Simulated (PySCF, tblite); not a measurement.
# C5H6BF: geometry, infrared bands and NMR shifts

What infrared bands and NMR shifts should C5H6BF (`BC#C/C=C\CF`) show?

Computed with tblite 0.8.0 and PySCF 2.14.0, with density-fitted response routines of our own, on a single molecule in the gas phase. Atoms count from 0, in the outputs and in this text.

## 1. Starting geometry

13 atoms, charge 0, multiplicity 1; geometry from: force field or distance geometry start.

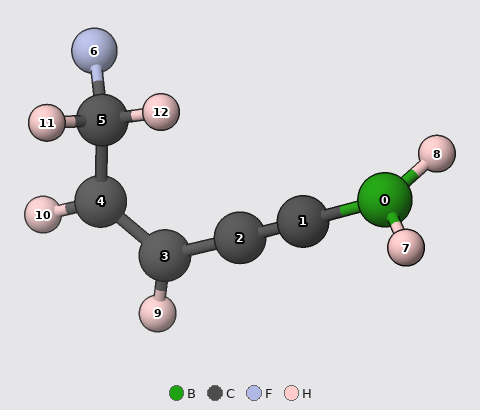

The starting geometry (boron green, carbon dark grey, fluorine light blue, hydrogen pink), atoms numbered.

## 2. Geometry optimisation with GFN2-xTB

The job: settings as JSON, then the geometry in Å.

```
{"job": {"kind": "relax", "xc": "GFN2-xTB", "basis": "xTB"}, "charge": 0, "multiplicity": 1}
B      3.139200     0.304600     0.237300
C      1.717000    -0.178100    -0.192300
C      0.628300    -0.548500    -0.506700
C     -0.697000    -0.951800    -0.924400
C     -1.770300    -0.424700    -0.349200
C     -1.693100     0.614200     0.696500
F     -2.312200     1.799000     0.312000
H      3.889400    -0.506600     0.658300
H      3.584700     1.316400    -0.218800
H     -0.854000    -1.709000    -1.671600
H     -2.783000    -0.729800    -0.656500
H     -2.214100     0.173400     1.597400
H     -0.639300     0.841500     1.000100
```

Launch:

```console
$ OMP_NUM_THREADS=1 python probes_run.py task.json out
```

The driver reads the jobs from task.json and runs them one after another.

Log:

```text
step      E/eV     max force
  0    -533.88147    3.938
  1    -533.78952    6.710
  2    -534.06196    1.123
  3    -534.10779    0.711
  4    -534.15018    1.108
  5    -534.17712    0.414
  6    -534.18559    0.254
  7    -534.19338    0.301
  8    -534.20071    0.304
  9    -534.20425    0.184
 10    -534.20679    0.153
 11    -534.20900    0.142
 12    -534.21058    0.110
 13    -534.21139    0.072
 14    -534.21187    0.059
 15    -534.21244    0.074
 16    -534.21325    0.098
 17    -534.21411    0.080
 18    -534.21476    0.074
 19    -534.21520    0.068
 20    -534.21561    0.066
 21    -534.21610    0.075
 22    -534.21657    0.063
 23    -534.21692    0.049
 24    -534.21718    0.050
 25    -534.21744    0.049
 26    -534.21770    0.054
 27    -534.21797    0.053
 28    -534.21828    0.055
 29    -534.21869    0.074
 30    -534.21920    0.076
 31    -534.21974    0.064
 32    -534.22023    0.066
 33    -534.22073    0.061
 34    -534.22134    0.081
 35    -534.22208    0.081
 36    -534.22306    0.091
 37    -534.22436    0.108
 38    -534.22603    0.106
 39    -534.22790    0.091
 40    -534.22944    0.083
 41    -534.23037    0.086
 42    -534.22817    0.308
 43    -534.23112    0.066
 44    -534.23135    0.058
 45    -534.23191    0.038
 46    -534.23209    0.040
 47    -534.23241    0.021
 48    -534.23247    0.021
 49    -534.23257    0.024
 50    -534.23267    0.032
 51    -534.23281    0.037
 52    -534.23292    0.026
 53    -534.23299    0.019
 54    -534.23306    0.025
 55    -534.23318    0.038
 56    -534.23334    0.040
 57    -534.23347    0.029
 58    -534.23355    0.023
 59    -534.23361    0.024
 60    -534.23368    0.025
 61    -534.23377    0.020
 62    -534.23384    0.027
 63    -534.23391    0.028
 64    -534.23403    0.032
 65    -534.23427    0.046
 66    -534.23462    0.050
 67    -534.23496    0.034
 68    -534.23517    0.029
 69    -534.23528    0.031
 70    -534.23542    0.037
 71    -534.23561    0.040
 72    -534.23580    0.038
 73    -534.23595    0.039
 74    -534.23605    0.030
 75    -534.23611    0.046
 76    -534.23622    0.027
 77    -534.23630    0.012
 78    -534.23635    0.009
```

Along the way: (not every step is listed) (the energy doesn't fall at every step)

```csv
step,energy from step 0 (eV),largest force (eV/Å)
0,0.0000,3.9379
1,0.0919,6.7100
2,-0.1805,1.1233
3,-0.2263,0.7112
4,-0.2687,1.1084
5,-0.2956,0.4140
6,-0.3041,0.2544
7,-0.3119,0.3012
8,-0.3192,0.3035
14,-0.3304,0.0591
20,-0.3341,0.0663
26,-0.3362,0.0539
32,-0.3388,0.0661
38,-0.3446,0.1062
44,-0.3499,0.0583
50,-0.3512,0.0322
56,-0.3519,0.0396
62,-0.3524,0.0269
68,-0.3537,0.0286
73,-0.3545,0.0394
74,-0.3546,0.0297
75,-0.3546,0.0460
76,-0.3547,0.0269
77,-0.3548,0.0117
78,-0.3549,0.0094
```

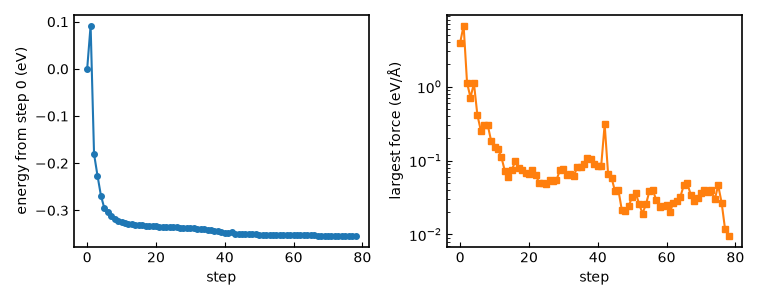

Energy and force, step by step.

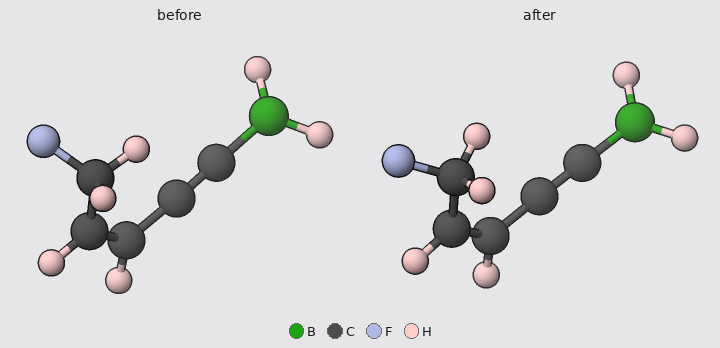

Before and after, at one scale.

Close pairs (by a distance rule), those that changed most:

```csv
bond,before (Å),after (Å),change (Å)
B0–C1,1.562,1.490,-0.073
C2–C3,1.447,1.404,-0.043
C5–H11,1.130,1.099,-0.031
B0–H8,1.196,1.170,-0.026
C1–C2,1.192,1.217,+0.025
C5–H12,1.120,1.096,-0.024
C4–H10,1.101,1.080,-0.022
C4–C5,1.476,1.493,+0.017
```

The end geometry stands in the next job.

## 3. Vibrational analysis with GFN2-xTB

The job: settings as JSON, then the geometry in Å.

```
{"job": {"kind": "ir", "xc": "GFN2-xTB", "basis": "xTB"}, "charge": 0, "multiplicity": 1}
B      3.193275     0.145812     0.148546
C      1.797998    -0.210555    -0.232281
C      0.657982    -0.508191    -0.537077
C     -0.644171    -0.878352    -0.910184
C     -1.755366    -0.373358    -0.374496
C     -1.754307     0.654789     0.707588
F     -2.845945     1.483012     0.589520
H      3.805712    -0.586811     0.824796
H      3.660255     1.150253    -0.228204
H     -0.700433    -1.641034    -1.676357
H     -2.729652    -0.706780    -0.698709
H     -1.831714     0.187578     1.699241
H     -0.858023     1.284124     0.669889
```

Log:

```text
mode    cm-1     km/mol
  1      42.7      6.10
  2      64.5      2.09
  3      77.2      1.31
  4     148.9      1.15
  5     202.0      1.43
  6     268.8      1.63
  7     314.7      2.30
  8     383.7      5.27
  9     474.5      7.14
 10     621.8      1.47
 11     737.9     18.90
 12     777.3     32.05
 13     794.4    128.32
 14     815.8      4.68
 15     889.1      3.29
 16     958.6     14.57
 17    1018.4     55.51
 18    1060.9     39.54
 19    1114.1     12.41
 20    1181.5     17.23
 21    1202.6      3.07
 22    1226.7     33.69
 23    1292.4     20.73
 24    1353.4      5.01
 25    1428.3      2.23
 26    1668.8      5.18
 27    2231.3     30.32
 28    2626.5    153.77
 29    2659.4    112.48
 30    2893.4     27.49
 31    2938.9     18.62
 32    3047.7     12.10
 33    3097.5     14.51
```

The strongest bands and the atoms that carry them (share of the mass-weighted mode):

```csv
cm⁻¹,km/mol,atoms
777,32.0,"C3 35 %, B0 29 %, H8 10 %"
794,128.3,"H8 32 %, H7 31 %, B0 27 %"
1018,55.5,"C5 39 %, F6 22 %, C4 15 %"
1061,39.5,"C5 41 %, C4 16 %, F6 14 %, H9 10 %"
1227,33.7,"H9 30 %, B0 26 %, C2 12 %"
2231,30.3,"C2 51 %, C1 47 %"
2626,153.8,"H7 49 %, H8 46 %"
2659,112.5,"H8 46 %, H7 43 %, B0 11 %"
```

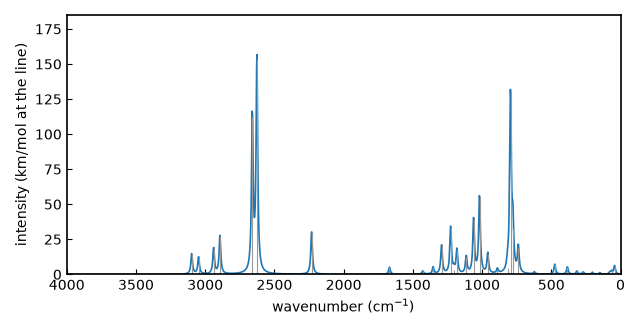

The infrared spectrum from these modes, unscaled. Lines are broadened to a width of 14 cm⁻¹ (Lorentzian).

## 4. NMR shieldings: PBE0/pcSseg-1

Same as in step 3 but for these lines:

```diff
@@ -1,2 +1,2 @@
-{"job": {"kind": "ir", "xc": "GFN2-xTB", "basis": "xTB"}, "charge": 0, "multiplicity": 1}
+{"job": {"kind": "nmr", "xc": "PBE0", "basis": "pcSseg-1"}, "charge": 0, "multiplicity": 1}
 B      3.193275     0.145812     0.148546
```

Method: GIAO PBE0/pcSseg-1 NMR shielding, non-relativistic, gas phase.

Log:

```text
coarse grid: 11328 points
cycle   1  E = -318.2220982680  dE =  8.375e-01  |g| = 5.113e-01  |ddm| = 3.473e+00
cycle   2  E = -318.1784572668  dE =  4.364e-02  |g| = 7.174e-01  |ddm| = 1.012e+00
cycle   3  E = -318.2685162682  dE = -9.006e-02  |g| = 1.494e-01  |ddm| = 6.261e-01
cycle   4  E = -318.2733351965  dE = -4.819e-03  |g| = 6.650e-02  |ddm| = 1.494e-01
cycle   5  E = -318.2744053740  dE = -1.070e-03  |g| = 1.737e-02  |ddm| = 5.507e-02
cycle   6  E = -318.2744693125  dE = -6.394e-05  |g| = 4.855e-03  |ddm| = 1.665e-02
cycle   7  E = -318.2744744647  dE = -5.152e-06  |g| = 1.916e-03  |ddm| = 5.148e-03
final grid: 111088 points
cycle   8  E = -318.3233630961  dE = -3.427e-05  |g| = 6.744e-03  |ddm| = 4.976e-02
cycle   9  E = -318.3233532130  dE =  9.883e-06  |g| = 9.547e-03  |ddm| = 1.265e-02
cycle  10  E = -318.3233740106  dE = -2.080e-05  |g| = 1.491e-03  |ddm| = 7.581e-03
cycle  11  E = -318.3233745929  dE = -5.823e-07  |g| = 3.385e-04  |ddm| = 1.625e-03
cycle  12  E = -318.3233746148  dE = -2.192e-08  |g| = 1.662e-04  |ddm| = 3.620e-04
cycle  13  E = -318.3233746200  dE = -5.179e-09  |g| = 6.709e-05  |ddm| = 1.502e-04
cycle  14  E = -318.3233746211  dE = -1.157e-09  |g| = 1.941e-05  |ddm| = 6.124e-05
cycle  15  E = -318.3233746212  dE = -8.060e-11  |g| = 2.721e-06  |ddm| = 1.751e-05
converged SCF energy = -318.3233746212

GIAO shielding tensors (ppm)
atom      isotropic    diamagn.    paramagn.     s11        s22        s33       span
  0 B       33.971     197.204    -163.233    -35.513     -2.022    139.450    174.963
  1 C       65.343     256.264    -190.920    -15.309      0.128    211.211    226.519
  2 C       32.542     259.968    -227.426    -22.870     -2.075    122.572    145.442
  3 C       72.309     259.336    -187.027    -28.669     85.628    159.969    188.638
  4 C       42.803     257.275    -214.472    -65.063     43.452    150.021    215.085
  5 C      100.986     245.145    -144.159     70.557     81.484    150.917     80.359
  6 F      421.791     468.108     -46.317    388.615    414.765    461.992     73.377
  7 H       24.755      30.024      -5.269     20.183     26.753     27.329      7.146
  8 H       24.809      30.274      -5.464     20.305     26.781     27.343      7.038
  9 H       25.477      29.723      -4.247     22.877     25.599     27.954      5.078
 10 H       25.290      30.238      -4.947     23.175     24.976     27.719      4.544
 11 H       26.258      28.673      -2.415     22.210     27.107     29.457      7.247
 12 H       26.089      30.184      -4.095     21.659     25.518     31.092      9.433
```

Wall time 41 s (1 thread of Arm Neoverse N1, shared host); peak memory 0.7 GiB.

Shifts follow as δ = σ(reference) − σ, with reference shieldings (ppm) from runs at the same level and on the same kind of geometry: 1H TMS 31.72, 13C TMS 186.9, 19F CFCl3 170.9, 11B BF3·OEt2 100.1. The references are single molecules in the gas phase, so shifts against H2O, NH3, PH3, H3PO4 or CFCl3 are not on the usual liquid scales and can be off by tens of ppm. Atoms listed in one row are averaged.

```csv
atoms,environment,σ (ppm),δ (ppm),δ scaled to CDCl3
C2,alkyne carbon,32.5,154.4,148.8
C4,alkene CH,42.8,144.1,138.7
C1,alkyne carbon,65.3,121.6,116.7
C3,alkene CH,72.3,114.6,110.0
C5,allylic sp3 CH2 bonded to F,101.0,85.9,82.0
"H7, H8",hydrogen on a boron bonded to C,24.78,6.93,–
H10,hydrogen on an alkene CH,25.29,6.43,6.16
H9,hydrogen on an alkene CH,25.48,6.24,5.99
"H11, H12",hydrogen on an allylic sp3 CH2 bonded to F,26.17,5.54,5.33
B0,"boron bonded to C, 2 H",34.0,66.1,–
F6,fluorine on an sp3 carbon,421.8,-250.8,–
```

The scaled column applies a straight-line fit of computed shieldings to shifts measured in CDCl3, and one for carbons that bear F (root-mean-square error 0.16 ppm for H, 1.9 ppm for C).

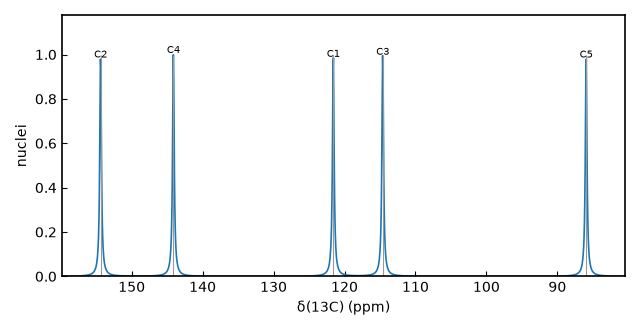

13C lines at the computed shifts, without couplings. Lines are broadened to a width of 0.27 ppm (Lorentzian).

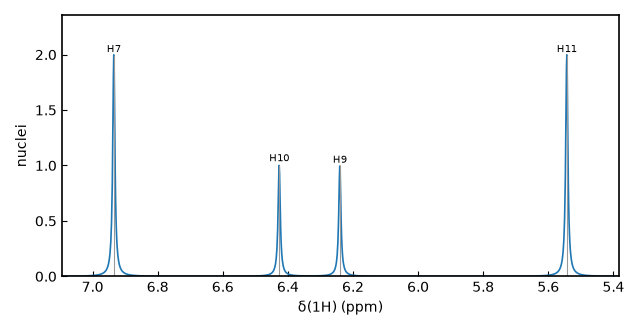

1H lines at the computed shifts, without couplings. Lines are broadened to a width of 0.01 ppm (Lorentzian).

The run also stored atomic charges by several schemes (e):

```csv
atoms,Mulliken,IAO,Hirshfeld,ESP fit
B0,0.14,0.01,0.15,0.44
C1,-0.21,-0.15,-0.11,-0.38
C2,0.10,0.02,0.00,0.23
C3,-0.21,-0.17,-0.04,-0.44
C4,-0.23,-0.14,-0.03,-0.04
C5,0.23,0.04,0.03,0.18
F6,-0.34,-0.32,-0.12,-0.26
```

Hirshfeld charges:

B0 0.15; C1 -0.11; C2 0.00; C3 -0.04; C4 -0.03; C5 0.03; F6 -0.12; H7 -0.05; H8 -0.05; H9 0.07; H10 0.06; H11 0.05; H12 0.05

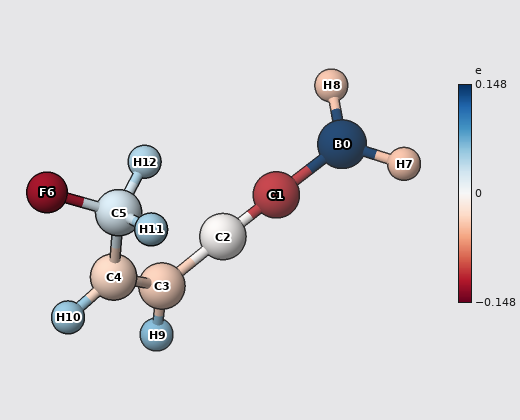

Hirshfeld charges, as colours on the atoms.

Mayer bond orders: B0–C1 1.20, C1–C2 2.24, C2–C3 1.13, C3–C4 1.82, C4–C5 1.05, C5–F6 0.88.

Orbitals, density, ELF and potential are computed afterwards from the orbital file.

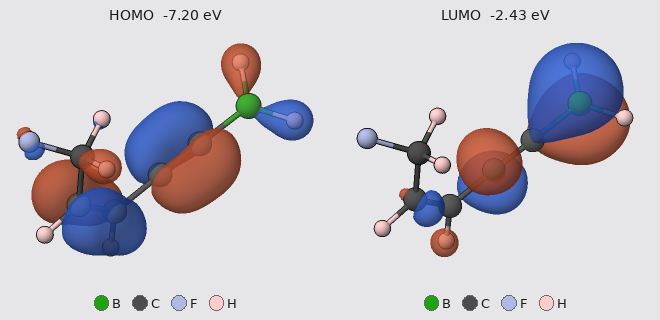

PBE0/pcSseg-1 orbitals near the gap, drawn at the value that encloses 70 % of each; the two colours are the two signs.

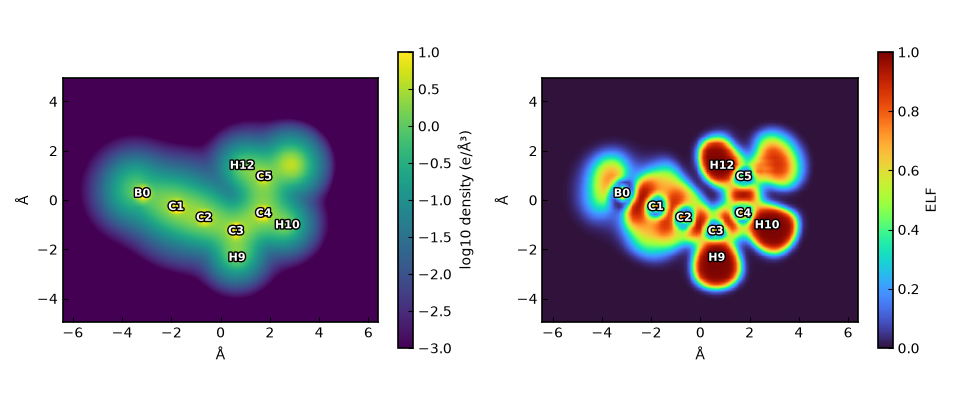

Density (left) and ELF (right) in a plane through or near 9 of the atoms.

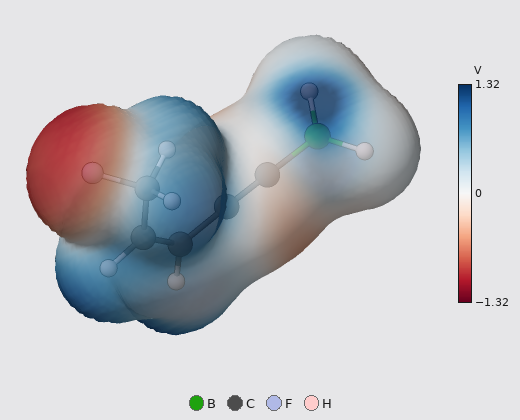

Electrostatic potential on the surface of density 0.002 e/bohr³; red is low, blue high. It runs from -0.98 V near F6 to 1.32 V near B0.

## 5. What came out

| quantity | value |
| --- | --- |
| strongest single infrared mode (GFN2-xTB) | 2626 cm⁻¹, 154 km/mol |
| zero-point energy (GFN2-xTB) | 56.6 kcal/mol |
| 13C shifts against TMS (PBE0/pcSseg-1) | 154.4, 144.1, 121.6, 114.6, 85.9 ppm |
| 1H shifts against TMS (PBE0/pcSseg-1, means over atoms taken as alike) | 6.93, 6.43, 6.24, 5.54 ppm |
| 11B shifts against BF3·OEt2 (PBE0/pcSseg-1) | 66.1 ppm |
| 19F shifts against CFCl3 (PBE0/pcSseg-1) | -250.8 ppm |
| surface potential, least and greatest | -0.98 V and 1.32 V |

The optimisation took 78 steps and gained 0.355 eV; among the close pairs (by a distance rule), B0–C1 changed most, from 1.562 to 1.490 Å. All 33 modes are real, so the xTB geometry is a minimum. The strongest single mode, at 2626 cm⁻¹, moves mainly H7 and H8. GFN2-xTB is a fitted tight-binding method: band positions and strengths are rough. Its intensities can rank the bands wrongly. By nearest atom (PBE0/pcSseg-1), the HOMO sits on C1, C4 about 24 % each; C2 18 % and the LUMO on B0 42 %; C2 22 %.
